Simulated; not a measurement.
A series of calculations on GaAsH6

### Relaxation

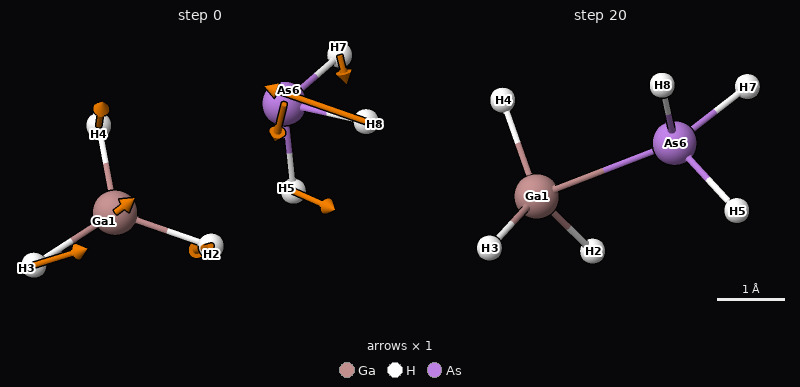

The structure of GaAsH6 before (left) and after (right) a relaxation, at one scale. The orange arrows give the displacements, at their true length.

A ball-and-stick model, seen from a free direction.

The run was meant to prepare an end point of a later path (reaction) calculation, from a guessed geometry; whether the relaxed structure still is that end point isn't judged here.

Theory: RKS PBE-D4/def2-SVP. (no spin polarisation; force threshold 0.03 eV/Å; at most 50 steps)

Q: Summarise the run.

A: The atom that moves furthest after the best rigid fit is H8 (1.68 Å). By element the largest moves are H 1.68 Å, As 0.86 Å, Ga 0.42 Å. Some distances before and after: Ga1–As6 3.710 → 2.641 Å, Ga1–H2 1.545 → 1.586 Å, H5–As6 1.516 → 1.528 Å, As6–H7 1.540 → 1.529 Å. New bonds form, among them: Ga1–As6 (3.71 → 2.64 Å). Bond angles that change, for instance: H5–As6–H7 91.6° → 96.3°, H5–As6–H8 92.9° → 96.3°, H2–Ga1–H3 121.1° → 118.9°. The energy falls by 60.5 kJ/mol in 19 accepted moves (20 points after the start). Largest force component: 0.53 eV/Å at the start, 0.028 eV/Å at the end. The line search rejected the trial step at point 13 of the run, counted from 0. The forces were under the threshold at step 17 (counted from 0), but the run went on from there.

### Relaxation

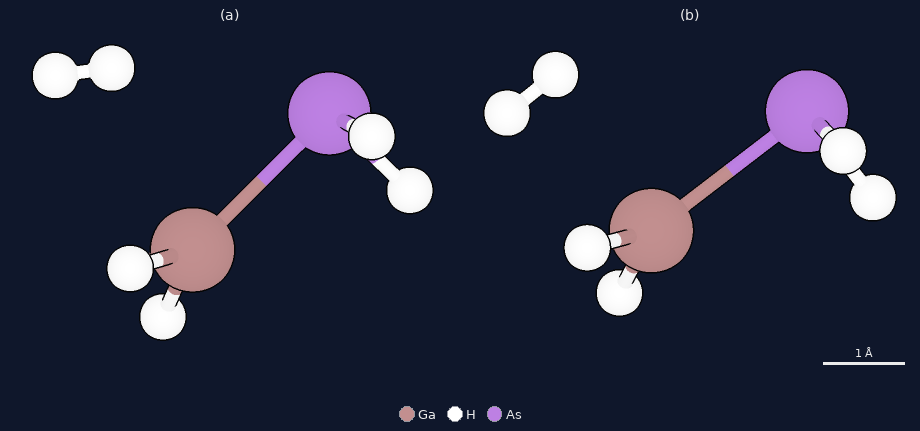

The structure of GaAsH₆ before (left) and after (right) a relaxation, at one scale.

Style: ball-and-stick. Shown face on.

The run was meant to prepare an end point of a later path (reaction) calculation, from a guessed geometry; whether the relaxed structure still is that end point isn't judged here.

Computed with RKS PBE-D4/def2-SVP. Set-up: no spin polarisation; force threshold 0.03 eV/Å; at most 50 steps.

What changed between the two?

The largest move after the best rigid fit is that of an H atom, 0.48 Å. By element the largest moves are H 0.48 Å, Ga 0.24 Å, As 0.23 Å. Some distances before and after: Ga–H 2.543 → 2.366 Å, H–H 0.709 → 0.776 Å, As–Ga 2.417 → 2.451 Å. Among the angles between lasting bonds that change: Ga–As–H 93.6° → 91.2°, Ga–As–H 92.5° → 90.3°. After 8 geometry steps the energy has fallen by 14.7 kJ/mol. The largest force component goes from 2.2 to 0.0055 eV/Å. The run took 13 s on 2 threads of Intel(R) Xeon(R) Platinum 8259CL CPU @ 2.50GHz (Skylake/Cascade Lake), with other jobs on the host, peak memory 0.15 GiB.

Limits of the set-up: the start holds two separate molecules, 2.5 Å apart at their closest, whose relative position is a soft coordinate.

### Path

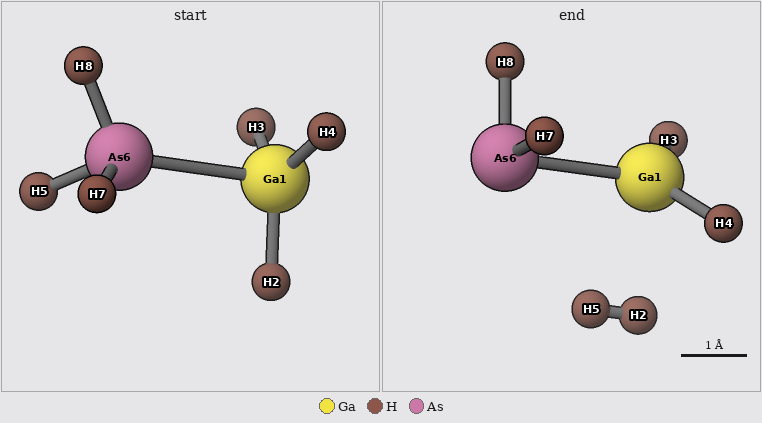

The two relaxed end points of a path for GaAsH6. Style: ball-and-stick. Shown at a tilt.

All numbers below come from an electronic-structure code, RKS PBE-D4/def2-SVP.

Settings: 7 movable images; climbing image; force threshold 0.05 eV/Å; iteration limit 60.

Start:
```xyz
8

Ga   -1.1258   -0.7449   -0.7664
H    -0.6043   -0.3644   -2.2151
H    -0.7936   -2.1826   -0.1838
H    -2.3284    0.0785   -0.1414
H     2.2539    0.1510    0.3215
As    0.7884    0.5227    0.5391
H     0.9736    2.0316    0.3799
H     0.8363    0.5081    2.0662
```

End:
```xyz
8

Ga   -0.6804   -0.3412   -0.0287
H     0.2327   -0.9304   -2.1502
H    -0.7402   -1.8990    0.2456
H    -1.7895    0.3800   -0.8974
H     0.8386   -0.5675   -1.8290
As    1.1201    0.9725    0.9902
H     0.1408    2.1113    1.3283
H     0.8779    0.2742    2.3412
```

> Predict the minimum-energy path and its barrier.

The highest point, image 3, lies 1.44 eV above the start and 1.42 eV above the end; the end is at +0.01 eV relative to the start. Breaking: Ga1–H2 (1.59 → 1.77 at the top → 2.38 Å), H5–As6 (1.53 → 1.73 at the top → 3.22 Å). Forming: H2–H5 (3.86 → 1.14 at the top → 0.78 Å). The band converged in 14 iterations, with a climbing image at the top. At the top, the vibrational analysis gives one imaginary mode (1085i cm⁻¹), as a transition state must have.

Energies of the converged images:

```
image  path (Å)  E (eV)
    0      0.00   0.000
    1      0.89   0.030
    2      1.77   0.353
    3      2.66   1.438
    4      3.16   0.898
    5      3.66   0.351
    6      4.15   0.107
    7      4.65   0.026
    8      5.15   0.013
```

The geometry at the top of the path:

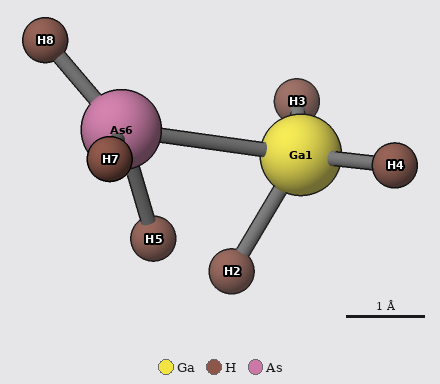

The run took 2.1 min on 2 threads of Intel(R) Xeon(R) Platinum 8259CL CPU @ 2.50GHz (Skylake/Cascade Lake), on a shared host, peak memory 0.16 GiB.
